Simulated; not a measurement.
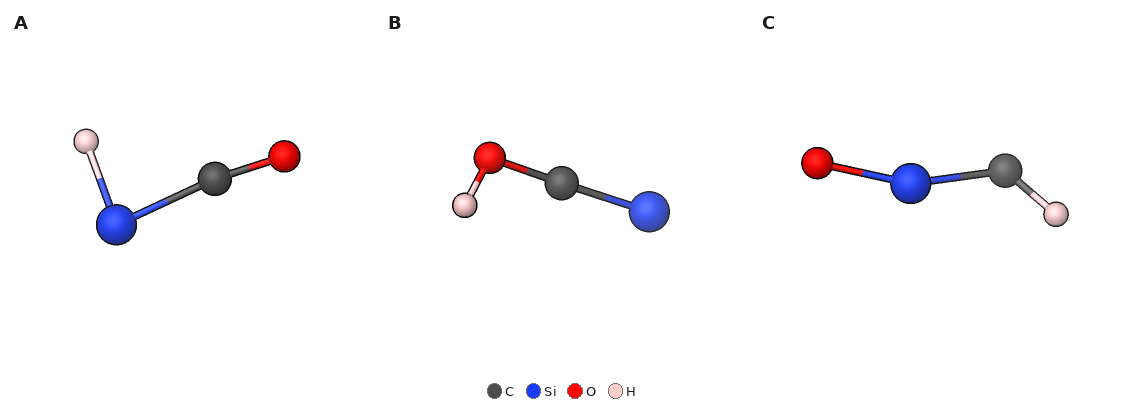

3 stationary structures of one formula. The species has charge −1 and is a spin singlet. Geometries: PBE-D4/def2-SVPD. Electronic energies: PBE-D4/def2-SVPD, without zero-point energy. No frequency run is at hand to confirm each as a minimum.

Rank them by energy, lowest first.

A is lowest; C lies 79.9 kJ/mol above it, B lies 159.4 kJ/mol above it.

Run times: 3 timed runs behind this (inputs of 4 atoms) took 6.5 to 15 s of wall time each, on 2 threads of Arm Neoverse V1. The hosts were shared, so the times are rough. The program was a development build.
